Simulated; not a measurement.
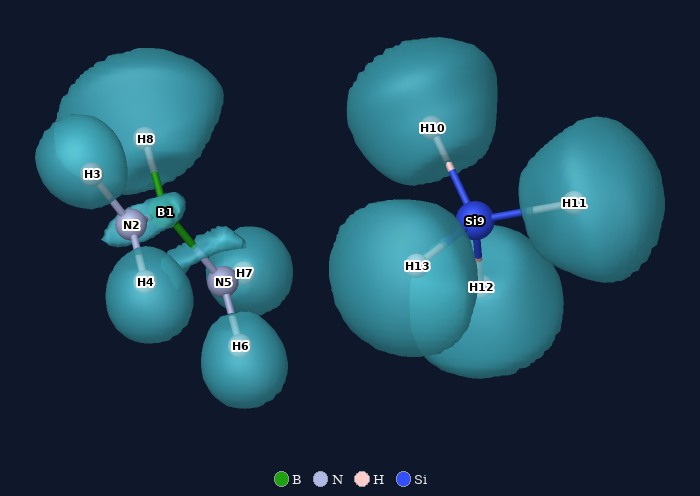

*BH$_{5}$N$_{2}$···SiH$_{4}$. Isosurface of the electron localisation function at 0.9 (cyan), seen from one side. Core shells and regions of very low density are left out.*

The calculation used an electronic-structure code, RHF/6-31G*.

Input file:

```
crystal:
  periodic: [false, false, false]
  atoms:
    - { symbol: B, position_ang: [0.10477, -0.224799, 0.112739] }
    - { symbol: "N", position_ang: [0.067946, -0.775375, 1.482182] }
    - { symbol: H, position_ang: [-0.767977, -0.784265, 2.018243] }
    - { symbol: H, position_ang: [0.887115, -0.956984, 2.016846] }
    - { symbol: "N", position_ang: [1.29915, -0.099059, -0.611045] }
    - { symbol: H, position_ang: [2.189152, -0.37646, -0.262088] }
    - { symbol: H, position_ang: [1.327214, 0.257074, -1.53876] }
    - { symbol: H, position_ang: [-0.923461, 0.108778, -0.387574] }
    - { symbol: Si, position_ang: [-0.336983, 2.748441, 1.112711] }
    - { symbol: H, position_ang: [-1.713243, 2.692096, 0.579272] }
    - { symbol: H, position_ang: [-0.265225, 3.867779, 2.07959] }
    - { symbol: H, position_ang: [0.599289, 3.030507, 0.007878] }
    - { symbol: H, position_ang: [-0.012244, 1.485267, 1.776905] }
basis:
  gaussian: { orbitals: "6-31G*" }
hamiltonian:
  xc: hf
relax:
  f_tol: 0.03
  max_steps: 50
output:
  orbitals: {}
```

Launched as:

```sh
dft run input.yaml --threads 1 --pin off --max-ram 2048MiB --backend cpu --events-out ev --progress --plain --runs-dir out
```

The fields are those of the run's last geometry, not of the input's.

**Identify the bonds, lone pairs and shells in this picture.**

The surface consists of two regions between bonded B–N atoms (shared pairs) and nine regions around hydrogen nuclei.

Values along some short contacts:
Si9···N5 (3.82 Å): the ELF dips to about 0 between them: a non-bonded, intermolecular contact. B–N (1.41 Å): the ELF peaks at about 0.95 between the atoms; a polar covalent bond.

Time and hardware: the run behind this (13 atoms in its input) needed 35 s of wall time on one thread of Arm Neoverse V1, with a peak memory of 0.15 GiB. The host was shared with other jobs. The program was a development build.
